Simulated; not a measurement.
# Dielectric response of CdS (110) films

Wanted: ε of zincblende CdS (110) by finite fields on slabs, and the band edges against the vacuum where run.

Main program and level: unnamed code; plane-wave DFT, PBEsol, built-in PAW.

## (1) The structure

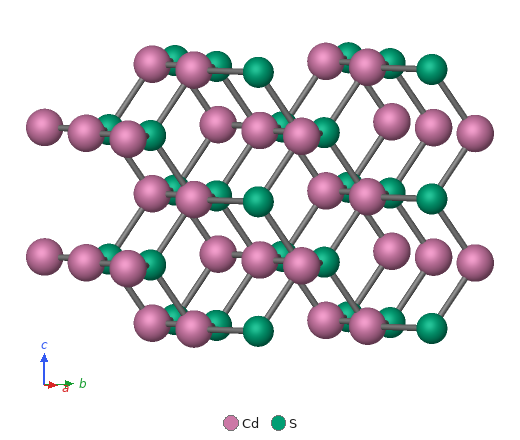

The cell as given, from the side, with the c axis up (cadmium pink, sulfur teal). 2×2×1 cells are drawn. Some periodic images of atoms are drawn too.

The cell holds 10 atoms: 5 Cd and 5 S. Cell: a = 4.115 Å, b = 5.820 Å, c = 26.231 Å, α = 90.0°, β = 90.0°, γ = 90.0°. It derives from CdS (zincblende CdS). Vacuum lies along c.

## (2) Relaxation, 10 atoms, units 5

The structure is relaxed first, because levels and dipoles at a surface follow the positions of the outer atoms.

input.yaml

```yaml
crystal:
  lattice:
    - [4.11536147, 0.0, 0.0]
    - [0.0, 5.82, 0.0]
    - [0.0, 0.0, 26.230722933]
  atoms:
    - { symbol: Cd, position: [0.5, 0.5, 0.34310911] }
    - { symbol: S, position: [0.0, 0.75, 0.34310911] }
    - { symbol: Cd, position: [0.0, 0.0, 0.421554555] }
    - { symbol: S, position: [0.5, 0.25, 0.421554555] }
    - { symbol: Cd, position: [0.5, 0.5, 0.5] }
    - { symbol: S, position: [0.0, 0.75, 0.5] }
    - { symbol: Cd, position: [0.0, 0.0, 0.578445445] }
    - { symbol: S, position: [0.5, 0.25, 0.578445445] }
    - { symbol: Cd, position: [0.5, 0.5, 0.65689089] }
    - { symbol: S, position: [0.0, 0.75, 0.65689089] }
kpoints:
  mp_grid: { grid: [6, 6, 1] }
hamiltonian:
  xc: pbesol
scf:
  occupations: { method: fixed }
  convergence: { dr2_threshold: 1.0e-09 }
efield:
  axis: 3
  dipole_correction: true
  ramp_position: 0.97
  ramp_width: 0.06
relax:
  f_tol: 0.003
  max_steps: 100
output:
  write_potential: true
  write_density: true
  volumetric_format: npy
```

Launch:

```bash
$ dft run input.yaml --threads 4 --pin off --max-ram 12288MiB --backend cpu --events-out ev --progress --plain --runs-dir out
```

Numbers of over 12 decimals in the logs are rounded to 6 here.

The program printed:

```text
Engine: dft, aarch64-unknown-linux-gnu
Pseudopotentials: kind: paw
Pseudopotential: Cd, paw, valence charge 20, recommended cutoff 420 eV (normal), Cd.paw
Pseudopotential: S, paw, valence charge 6, recommended cutoff 420 eV (normal), S.paw
Functional definition: PBEsol
  exchange = pbesol_x
  correlation = pbesol_c
Crystal: 10 atoms, lattice volume = 628.263 Å³
Basis set: ecut = 420 eV, 12221 PW (Γ), exchange–correlation on 60×80×360 points (8 copies of the dense FFT grid, shifted against one another)
Bands: 78, of which v1, the nominal top of the filled ones, is band 65 counted from 1 (64 counted from 0)
Symmetry: 2 space group operations
k-points: 16 of 36 (time reversal used)
Non-local potential: Cd, projectors of the file, l = 0: 3, l = 1: 2, l = 2: 2, l = 3: 1
Non-local potential: S, projectors of the file, l = 0: 2, l = 1: 2, l = 2: 2
PAW form: soft (Blöchl's): semilocal exchange-correlation on the pseudo side does not see the compensation charge
PAW frozen core: Cd, regenerated for the run's functional, and the local potential with it (the file was generated under x = pbe(κ = 0.804, μ = 0.219515), c = pbe(β = 0.066725))
PAW frozen core: S, regenerated for the run's functional, and the local potential with it (the file was generated under x = pbe(κ = 0.804, μ = 0.219515), c = pbe(β = 0.066725))
PAW one-centre angular grid: Cd, 590 points (default); XC on 64 Gauss nodes
PAW one-centre angular grid: S, 110 points (default); XC on 64 Gauss nodes
Initial density: superposition of atomic densities (neutral atoms: chi_scale 0, normalization atom), corrected by the library's trained network
Initial wavefunctions: pseudopotential atomic-orbital guess
Functional: x = pbesol(κ = 0.804, μ = 0.123457), c = pbesol(β = 0.046)
SCF iter   1: F=—  HF=-45349.025731 eV  |F-HF|=—  |Δ(HF+E_count)|=         —  Δρ=3.04e-3  dr2=8.52e-2  ethr=1.77e-3  p=0.000 e·Å  D=3.51e-14 V/Å  ΔV_dip=-0.00 eV  dr2_dipole=5.92e-9  V_vac-E_F(+/−)=5.17/5.17 eV  ⟨swp⟩=5.3  Hψ=4323  notcnv=0  defer=176
efield: sawtooth ramp at fractional position 0.9700 (set: `efield.ramp_position`, or a place that a band, a saddle search or an elastic batch's reference lends), width 0.0600; the density the first Hamiltonian is built on has a dipole p = 0.000 e·Å; the dipole correction subtracts the counter field D = 3.51e-14 V/Å, which shifts the + side's vacuum level by -0.00 eV against the − side's; the planar-averaged density in the ramp window peaks in size at 2.4e-6 e/Å³
preconditioner: auto → Resta (q_TF=auto, 2.098 Å⁻¹)  ε∞=2.7  [insulator: Δε(μ)=0.942 eV  Ē_g=10.793 eV  n_scr=100 (ndim 8)  ℏωp=14.1 eV  f_vac=0.584  ε∞_Penn≈2.7  vacuum switching on, ρ_ref=8.4e-3 e/Å³]
SCF iter   2: F=—  HF=-45349.003414 eV  |F-HF|=—  |Δ(HF+E_count)|=   2.23e-2  Δρ=8.29e-4  dr2=6.21e-3  ethr=6.55e-5  p=-0.000 e·Å  D=-1.16e-5 V/Å  ΔV_dip=0.00 eV  dr2_dipole=9.54e-9  V_vac-E_F(+/−)=5.31/5.31 eV  ⟨swp⟩=2.5  Hψ=2129  notcnv=0  defer=176
density mixer auto → msr1: gapped (density of states about μ 0.14 of a free-electron gas's, 100 screened modes)
SCF iter   3: F=—  HF=-45349.002736 eV  |F-HF|=—  |Δ(HF+E_count)|=   6.78e-4  Δρ=3.25e-4  dr2=8.44e-4  ethr=4.78e-6  p=0.000 e·Å  D=7.23e-6 V/Å  ΔV_dip=-0.00 eV  dr2_dipole=4.98e-9  V_vac-E_F(+/−)=5.28/5.28 eV  ⟨swp⟩=2.1  Hψ=1849  notcnv=0  defer=176
SCF iter   4: F=—  HF=-45349.002804 eV  |F-HF|=—  |Δ(HF+E_count)|=   6.84e-5  Δρ=1.35e-4  dr2=1.29e-4  ethr=6.49e-7  p=-0.000 e·Å  D=-4.44e-6 V/Å  ΔV_dip=0.00 eV  dr2_dipole=1.57e-9  V_vac-E_F(+/−)=5.29/5.29 eV  ⟨swp⟩=2.0  Hψ=1502  notcnv=0  defer=176
SCF iter   5: F=—  HF=-45349.002864 eV  |F-HF|=—  |Δ(HF+E_count)|=   5.97e-5  Δρ=3.61e-5  dr2=1.13e-5  ethr=9.92e-8  p=0.000 e·Å  D=5.94e-6 V/Å  ΔV_dip=-0.00 eV  dr2_dipole=3.07e-9  V_vac-E_F(+/−)=5.28/5.28 eV  ⟨swp⟩=2.2  Hψ=1741  notcnv=0  defer=173
SCF iter   6: F=—  HF=-45349.002936 eV  |F-HF|=—  |Δ(HF+E_count)|=   7.24e-5  Δρ=1.32e-5  dr2=1.19e-6  ethr=8.67e-9  p=-0.000 e·Å  D=-3.41e-6 V/Å  ΔV_dip=0.00 eV  dr2_dipole=9.80e-10  V_vac-E_F(+/−)=5.28/5.28 eV  ⟨swp⟩=2.0  Hψ=1967  notcnv=0  defer=160
SCF iter   7: F=—  HF=-45349.002938 eV  |F-HF|=—  |Δ(HF+E_count)|=   1.89e-6  Δρ=4.18e-6  dr2=1.11e-7  ethr=9.14e-10  p=0.000 e·Å  D=4.88e-6 V/Å  ΔV_dip=-0.00 eV  dr2_dipole=2.03e-9  V_vac-E_F(+/−)=5.28/5.28 eV  ⟨swp⟩=2.0  Hψ=1846  notcnv=0  defer=160
SCF iter   8: F=—  HF=-45349.002938 eV  |F-HF|=—  |Δ(HF+E_count)|=   1.05e-7  Δρ=1.06e-6  dr2=9.79e-9  ethr=8.55e-11  p=-0.000 e·Å  D=-4.08e-6 V/Å  ΔV_dip=0.00 eV  dr2_dipole=1.42e-9  V_vac-E_F(+/−)=5.28/5.28 eV  ⟨swp⟩=2.0  Hψ=1861  notcnv=0  defer=160
SCF iter   9: F=—  HF=-45349.002938 eV  |F-HF|=—  |Δ(HF+E_count)|=   5.91e-9  Δρ=3.27e-7  dr2=1.98e-9  ethr=1.00e-12  p=0.000 e·Å  D=2.93e-6 V/Å  ΔV_dip=-0.00 eV  dr2_dipole=7.41e-10  V_vac-E_F(+/−)=5.28/5.28 eV  ⟨swp⟩=8.4  Hψ=7086  notcnv=0
SCF iter  10: F=-45349.002938 eV  HF=-45349.002938 eV  |F-HF|=1.09e-10  |Δ(HF+E_count)|=  6.77e-10  Δρ=1.61e-7  dr2=2.83e-10  ethr=1.00e-12  p=-0.000 e·Å  D=-9.46e-7 V/Å  ΔV_dip=0.00 eV  dr2_dipole=7.75e-11  V_vac-E_F(+/−)=5.28/5.28 eV  ⟨swp⟩=8.2  Hψ=6375  notcnv=0
SCF 1 converged in 10 iterations: F = -45349.002938 eV  dr2 = 2.83e-10
  greatest PAW one-centre occupation: 1.000 electrons in one spin orbital (limit 2), on the Cd atom at site 2 (counted from 0), in its partial waves of l = 0
relax step   1: F+E_penalty+E_count = -45349.00293805 eV  Δ(F+E_penalty+E_count) = +0.000e0 eV  max|allowed force component| = 9.832e-1 eV/Å  Δτ_max = 0.0000 Å  (10 SCF iters, accepted)
Initial density: handed on by an earlier stage of this run
Initial wavefunctions: those handed on with the density
iter 1 solved again at ethr=9.82e-5 eV; its pass at ethr=3.10e-3 eV (dr2=1.28e-1 eV) is discarded
SCF iter   1: F=—  HF=-45349.546638 eV  |F-HF|=—  |Δ(HF+E_count)|=         —  Δρ=3.13e-3  dr2=1.23e-1  ethr=9.82e-5  p=-0.000 e·Å  D=-9.46e-7 V/Å  ΔV_dip=0.00 eV  dr2_dipole=1.13e-10  V_vac-E_F(+/−)=5.29/5.29 eV  ⟨swp⟩=1.8  Hψ=4470  notcnv=0  defer=173
efield: sawtooth ramp at fractional position 0.9700 (set: `efield.ramp_position`, or a place that a band, a saddle search or an elastic batch's reference lends), width 0.0600; the density the first Hamiltonian is built on has a dipole p = -0.000 e·Å; the dipole correction subtracts the counter field D = -9.46e-7 V/Å, which shifts the + side's vacuum level by +0.00 eV against the − side's; the planar-averaged density in the ramp window peaks in size at 1.4e-7 e/Å³
[...]
SCF 3 converged in 10 iterations: F = -45349.761641 eV  dr2 = 1.99e-10
  greatest PAW one-centre occupation: 1.000 electrons in one spin orbital (limit 2), on the Cd atom at site 8 (counted from 0), in its partial waves of l = 0
relax step   3: F+E_penalty+E_count = -45349.76164141 eV  Δ(F+E_penalty+E_count) = -2.344e-1 eV  max|allowed force component| = 2.604e-1 eV/Å  Δτ_max = 0.1990 Å  (10 SCF iters, accepted)
[...]
relax step   4: F+E_penalty+E_count = -45349.80716395 eV  Δ(F+E_penalty+E_count) = -4.552e-2 eV  max|allowed force component| = 3.348e-2 eV/Å  Δτ_max = 0.1587 Å  (9 SCF iters, accepted)
[...]
relax step   5: F+E_penalty+E_count = -45349.80776560 eV  Δ(F+E_penalty+E_count) = -6.016e-4 eV  max|allowed force component| = 1.178e-2 eV/Å  Δτ_max = 0.0125 Å  (8 SCF iters, accepted)
SCF iter   1: F=—  HF=-45349.807801 eV  |F-HF|=—  |Δ(HF+E_count)|=         —  Δρ=7.85e-5  dr2=4.26e-5  ethr=3.42e-7  p=0.000 e·Å  D=2.36e-8 V/Å  ΔV_dip=-0.00 eV  dr2_dipole=1.95e-13  V_vac-E_F(+/−)=5.95/5.95 eV  ⟨swp⟩=3.1  Hψ=2428  notcnv=0  defer=176
efield: sawtooth ramp at fractional position 0.9700 (set: `efield.ramp_position`, or a place that a band, a saddle search or an elastic batch's reference lends), width 0.0600; the density the first Hamiltonian is built on has a dipole p = 0.000 e·Å; the dipole correction subtracts the counter field D = 2.36e-8 V/Å, which shifts the + side's vacuum level by -0.00 eV against the − side's; the planar-averaged density in the ramp window peaks in size at 9.1e-8 e/Å³
preconditioner: auto → Resta (q_TF=auto, 2.098 Å⁻¹)  ε∞=2.6  [insulator: Δε(μ)=1.543 eV  Ē_g=11.050 eV  n_scr=100 (ndim 8)  ℏωp=14.1 eV  f_vac=0.598  ε∞_Penn≈2.6  vacuum switching on, ρ_ref=8.9e-3 e/Å³]
SCF iter   2: F=—  HF=-45349.807778 eV  |F-HF|=—  |Δ(HF+E_count)|=   2.34e-5  Δρ=4.10e-5  dr2=7.93e-6  ethr=3.28e-8  p=-0.000 e·Å  D=-4.52e-8 V/Å  ΔV_dip=0.00 eV  dr2_dipole=1.39e-14  V_vac-E_F(+/−)=5.95/5.95 eV  ⟨swp⟩=2.0  Hψ=1620  notcnv=0  defer=174  κ⁻¹=1.0e0(r=1)
density mixer auto → broyden: gapped, where msr1 would fit the directions that read negative (density of states about μ 0.04 of a free-electron gas's, 100 screened modes)
SCF iter   3: F=—  HF=-45349.807822 eV  |F-HF|=—  |Δ(HF+E_count)|=   4.42e-5  Δρ=1.64e-5  dr2=1.16e-6  ethr=6.10e-9  p=-0.000 e·Å  D=-1.57e-8 V/Å  ΔV_dip=0.00 eV  dr2_dipole=1.63e-15  V_vac-E_F(+/−)=5.95/5.95 eV  ⟨swp⟩=2.7  Hψ=1843  notcnv=0  defer=91  κ⁻¹=1.2e-1(r=2)
SCF iter   4: F=—  HF=-45349.807822 eV  |F-HF|=—  |Δ(HF+E_count)|=   1.06e-8  Δρ=3.92e-6  dr2=9.72e-8  ethr=8.96e-10  p=-0.000 e·Å  D=-2.33e-8 V/Å  ΔV_dip=0.00 eV  dr2_dipole=3.98e-15  V_vac-E_F(+/−)=5.95/5.95 eV  ⟨swp⟩=2.0  Hψ=1371  notcnv=0  defer=91  κ⁻¹=1.8e-2(r=3)
SCF iter   5: F=—  HF=-45349.807822 eV  |F-HF|=—  |Δ(HF+E_count)|=   1.93e-8  Δρ=1.30e-6  dr2=8.65e-9  ethr=7.48e-11  p=-0.000 e·Å  D=-1.31e-8 V/Å  ΔV_dip=0.00 eV  dr2_dipole=1.23e-15  V_vac-E_F(+/−)=5.95/5.95 eV  ⟨swp⟩=2.6  Hψ=1818  notcnv=0  defer=91  κ⁻¹=5.6e-4(r=4)
SCF iter   6: F=-45349.807822 eV  HF=-45349.807822 eV  |F-HF|=1.39e-9  |Δ(HF+E_count)|=   8.45e-9  Δρ=4.82e-7  dr2=9.57e-10  ethr=1.00e-12  p=-0.000 e·Å  D=-1.96e-8 V/Å  ΔV_dip=0.00 eV  dr2_dipole=1.20e-14  V_vac-E_F(+/−)=5.95/5.95 eV  ⟨swp⟩=6.0  Hψ=7120  notcnv=0
SCF 6 converged in 6 iterations: F = -45349.807822 eV  dr2 = 9.57e-10
relax step   6: F+E_penalty+E_count = -45349.80782236 eV  Δ(F+E_penalty+E_count) = -5.677e-5 eV  max|allowed force component| = 2.559e-3 eV/Å  Δτ_max = 0.0029 Å  (6 SCF iters, accepted)
NSCF: frozen V_eff on 16 k-points
the band table was solved once a step of the walk had ended and its energy, with any forces and stress, was formed, with the checks that follow a solve (6875 applications of the Hamiltonian). They found nothing against the state; the energy, forces and stress were not computed again (output.eigenvalues in the input reference)
WARN: The output density's exchange-correlation potential varies sharply where the density is thin. Do not read a vacuum level from v_tot or v_xc, or from such a field of the output density. On a cell that repeats whose density bears no net charge and no dipole along the vacuum's axis use v_es (v_loc + v_h of the components); under efield.dipole_correction with no amplitude use v_es + v_field, which holds any externa [...]
SCF converged after 6 iterations
Stability not checked: this state was not tested for a lower state beside it, because the mixer in use, unlike msr1, does not test its closes by its own steps (another_mixer; see scf.mixing.algorithm and scf.lower_state_search)
Free energy (F): -45349.807822 eV
Harris-Foulkes:  -45349.807822 eV  (|F-HF|=1.39e-9)
Internal energy: -45349.807822 eV  (E = F + TS)
E sigma→0 (E₀):  -45349.807822 eV
Fermi energy:    -0.907184 eV
Dipole field:    D = 0.000000 V/Å  (p = 0.000000 e·Å, saw-weighted, corrected)
Work function:   Φ+ = 5.9472 eV   Φ− = 5.9472 eV
Levels:          The Fermi level and band energies are counted from a zero that moves with the ramp; work functions are not
--- Per-component energies (eV) ---
  E_band       = -3548.200894
  E_kinetic    = 3054.886002
  E_local      = -131731.947149  (includes V_loc(G=0)·N_el)
  E_nonlocal   = 326.633701
  E_hartree    = 64531.716840
  E_xc         = -1354.965945
  E_vxc        = -1538.002223  (∫ρ·V_xc dr)
  E_paw        = -22990.441858  (= ΣΔE_a)
  E_vpaw       = -2723.207120  (= ΣTr[D̂ρ^β])
  E_aug_tail   = 0.000071  (compensation charges beyond the density's cutoff)
  E_efield     = 0.000000  (sawtooth field / dipole correction)
  E_vefield    = 0.000000  (∫n·V_field dr)
  E_ewald      = 42812.290971
  E_core_change = 2.019545  (= ΣΔE_core)
  E_smearing   = -0.000000  (= −TS)
  E_closure    = -0.000000  (closes the sum)
  Σ components = -45349.807822   (vs F -45349.807822, Δ=0.00e0)
--- Forces (eV/Å), atoms counted from 1 ---
  atom   1  Cd     0.00000000     0.00253036    -0.00092046
  atom   2  S      0.00000000    -0.00133499     0.00021750
  atom   3  Cd    -0.00000000     0.00143163     0.00046991
  atom   4  S     -0.00000000    -0.00255872     0.00161241
  atom   5  Cd     0.00000000     0.00024301     0.00000027
  atom   6  S     -0.00000000    -0.00037918    -0.00000030
  atom   7  Cd    -0.00000000     0.00143170    -0.00046944
  atom   8  S     -0.00000000    -0.00255874    -0.00161286
  atom   9  Cd     0.00000000     0.00253051     0.00092064
  atom  10  S      0.00000000    -0.00133495    -0.00021766
  max |Σ_I F_I| component: 6.35e-7 eV/Å
--- Band table (eV; the first three rows and the last of 16) ---
  k-point 0: bands = [... 61 lower, -1.1831, -1.1394, -1.0516, -0.9072, 0.6363, 1.6624, 2.4811, 2.7716, ... 9 higher]
  k-point 1: bands = [... 61 lower, -1.2724, -1.1696, -1.1345, -1.0436, 0.9958, 1.6924, 2.4266, 2.7574, ... 9 higher]
  k-point 2: bands = [... 61 lower, -1.3960, -1.3777, -1.3543, -1.2668, 1.7442, 1.8672, 2.1886, 2.6923, ... 9 higher]
  k-point 15: bands = [... 61 lower, -2.1700, -1.9062, -1.5608, -1.5514, 2.1159, 2.5525, 2.8972, 3.6631, ... 9 higher]
--- Relaxed structure (6 steps of the walk, 6 accepted, 0 SCFs on fresh bases) ---
  F+E_penalty+E_count = -45349.80782236 eV   max|allowed force component| = 2.559e-3 eV/Å
  atoms:
    - { symbol: Cd, position: [0.5, 0.551505, 0.360310] }
    - { symbol: S, position: [-3.8647427328754586e-18, 0.752389, 0.337118] }
    - { symbol: Cd, position: [-5.608092370480735e-18, -0.021260, 0.418347] }
    - { symbol: S, position: [0.5, 0.230765, 0.422054] }
    - { symbol: Cd, position: [0.5, 0.484562, 0.500000] }
    - { symbol: S, position: [-1.7838270916552318e-18, 0.738639, 0.500000] }
    - { symbol: Cd, position: [-1.0678463387461743e-18, -0.021260, 0.581653] }
    - { symbol: S, position: [0.5, 0.230765, 0.577946] }
    - { symbol: Cd, position: [0.5, 0.551505, 0.639690] }
    - { symbol: S, position: [4.615009433237731e-18, 0.752389, 0.662882] }
```

Elapsed: 1.9 min, on 4 threads of Arm Neoverse V1, shared host; peak memory 1.5 GiB; 7.5 min of CPU time.

Relaxation path:

```csv
step,energy less that of the first step (eV),largest force component (eV/Å)
1,0.0000,0.9832
2,-0.5243,0.5762
3,-0.7587,0.2604
4,-0.8042,0.0335
5,-0.8048,0.0118
6,-0.8049,0.0026
```

The run keeps the 2 symmetry operations that it works with, so distortions that break them were not tested.

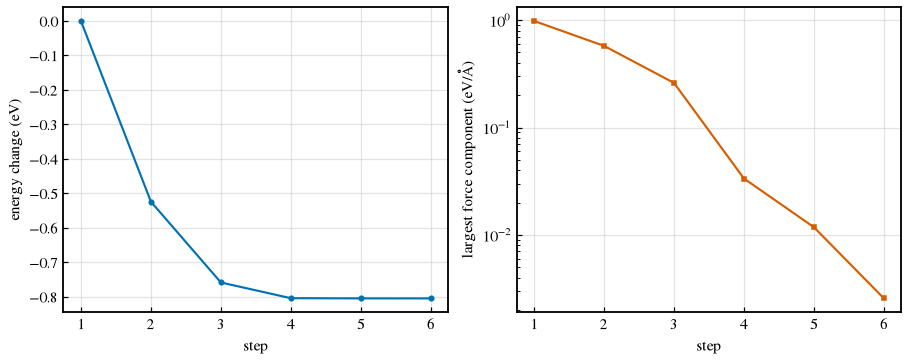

Energy and largest force along the relaxation.

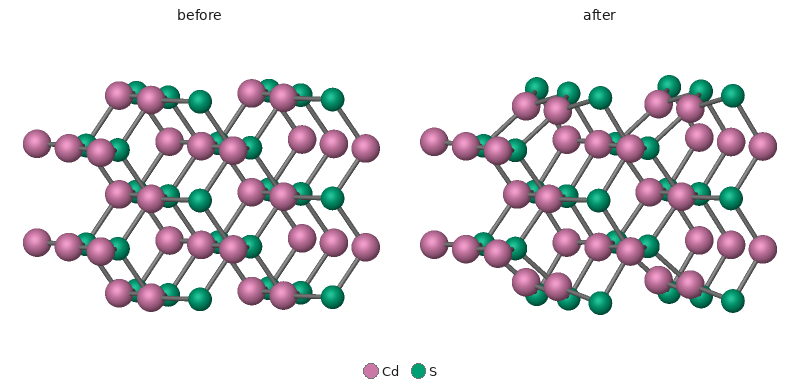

The structure before and after the relaxation, drawn at the same scale.

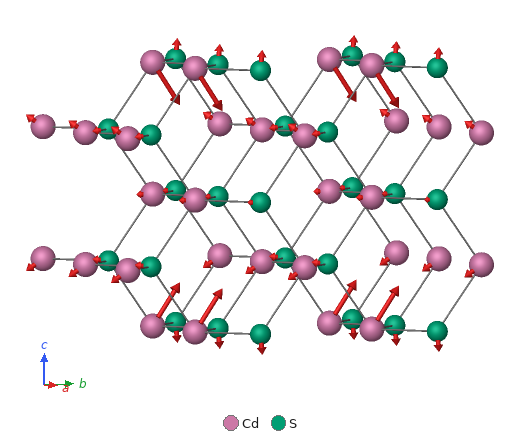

Displacements in the relaxation, exaggerated; the longest in the cell stands for 0.54 Å. 2×2×1 cells are drawn. Some periodic images of atoms are drawn too.

The atoms that moved most (Å):

| atom | dx | dy | dz | length |
| --- | --- | --- | --- | --- |
| Cd9 | 0.000 | 0.300 | -0.451 | 0.542 |
| Cd1 | 0.000 | 0.300 | 0.451 | 0.542 |
| S10 | 0.000 | 0.014 | 0.157 | 0.158 |
| S2 | 0.000 | 0.014 | -0.157 | 0.158 |
| Cd3 | 0.000 | -0.124 | -0.084 | 0.150 |
| Cd7 | 0.000 | -0.124 | 0.084 | 0.150 |
| S4 | 0.000 | -0.112 | 0.013 | 0.113 |
| S8 | 0.000 | -0.112 | -0.013 | 0.113 |

Numbers from this step:

```
gap on the k-mesh             : 1.543 eV
dipole along the normal       : 2.21e-7 e·Å
ionisation energy, upper face : 5.947 eV
electron affinity, upper face : 4.404 eV
```

Running mean over 2.058 Å of the planar mean; the ramp of the sawtooth is left out. Electron's electrostatic potential energy less the highest filled level against z:

```csv
z (Å),electron's electrostatic potential energy less the highest filled level (eV)
4,5.95
6,5.93
8,2.89
10,-2.03
12,-1.18
14,-1.15
16,-2.16
18,1.92
20,5.92
22,5.95
```

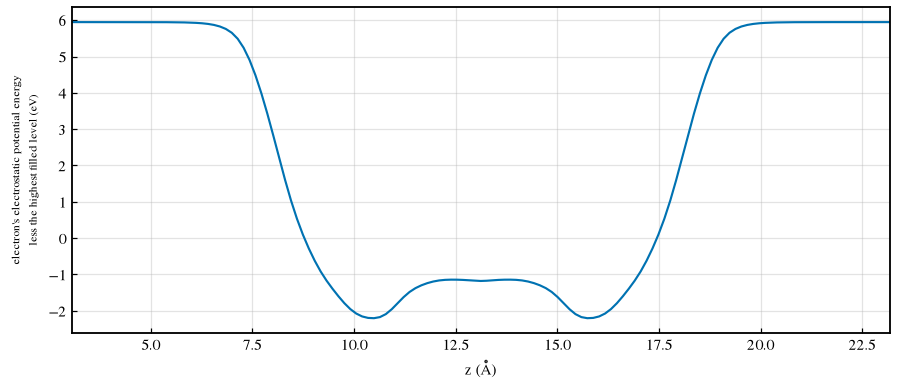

Electron's electrostatic potential energy less the highest filled level, plotted against z.

The relaxation took 6 steps and lowered the energy by 0.80 eV; the largest force on the free atoms ends at 0.0026 eV/Å.

The gap is 1.54 eV, with the valence edge 5.95 eV and the conduction edge 4.40 eV under the upper vacuum level.

(Continued in part 2 of 5.)

[Logs are printed without paths, hosts, clocks, repeated set-up lines and the standing remarks that a program may print on its own settings, such as how far it seeks lower states.]

[Hosts, paths, dates, database ids (printed as entryN), source tags and the programs' standing remarks are cut or masked in the printed files.]

[Maps of the electrostatic potential energy from the program leave out the sawtooth potential of an applied field or a dipole correction, so their vacuum need not be flat; planar profiles and work functions include it.]
